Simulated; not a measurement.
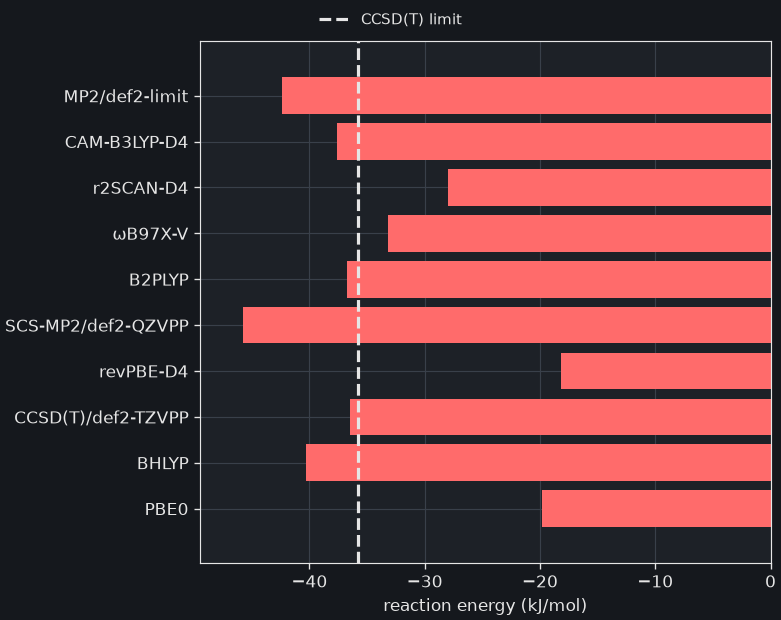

Electronic reaction energy of Si₂H₆S ([SiH3][SiH2]S) + CH₆BN (CBN) → CH₈BNSi (CBN[SiH3]) + SiH₄S ([SiH3]S) (SMILES in brackets) at several levels (functionals in def2-TZVPP unless a basis is named), isolated molecules at PBE0-D4 triple-zeta geometries, minima by their frequencies, no zero-point or thermal terms. The line is frozen-core CCSD(T) at the basis limit (MP2 extrapolated from triple and quadruple zeta, plus CCSD(T) less MP2 in a smaller set). B2PLYP holds a correlation term that converges slowly with the basis, so part of the distance to the limit is basis error. No dispersion term is added to B2PLYP, BHLYP and PBE0. The distance of SCS-MP2/def2-QZVPP and CCSD(T)/def2-TZVPP to the limit includes basis error.

Question: Which level comes closest to the line (CCSD(T) limit), and which misses most?

Answer: Closest CCSD(T)/def2-TZVPP (−36.5 kJ/mol), against −35.8 kJ/mol; farthest revPBE-D4 (−18.1 kJ/mol).

Question: Give the values.

Answer:
| level | kJ/mol | less CCSD(T) limit |
| --- | --- | --- |
| MP2/def2-limit | −42.3 | −6.6 |
| CAM-B3LYP-D4 | −37.6 | −1.8 |
| r2SCAN-D4 | −28.0 | 7.8 |
| ωB97X-V | −33.2 | 2.6 |
| B2PLYP | −36.8 | −1.0 |
| SCS-MP2/def2-QZVPP | −45.8 | −10.0 |
| revPBE-D4 | −18.1 | 17.6 |
| CCSD(T)/def2-TZVPP | −36.5 | −0.7 |
| BHLYP | −40.3 | −4.5 |
| PBE0 | −19.8 | 16.0 |
| CCSD(T) limit | −35.8 | 0.0 |

Known limits of this run: one conformer of each flexible molecule.
